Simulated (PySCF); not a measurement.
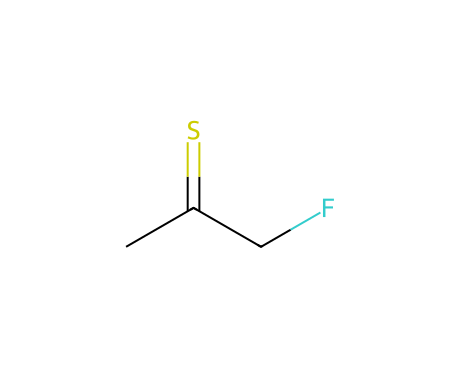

Simulated data, not a measurement (program: PySCF).

Transcribe the drawing into SMILES.

Answer. CC(=S)CF

Give the formula, hydrogens included.

Answer. C3H5FS.

The PBE0-D3(BJ)/def2-SVP geometry optimisation behind this (10 atoms in its input) took 11 s (wall time) on one thread (processor not recorded).
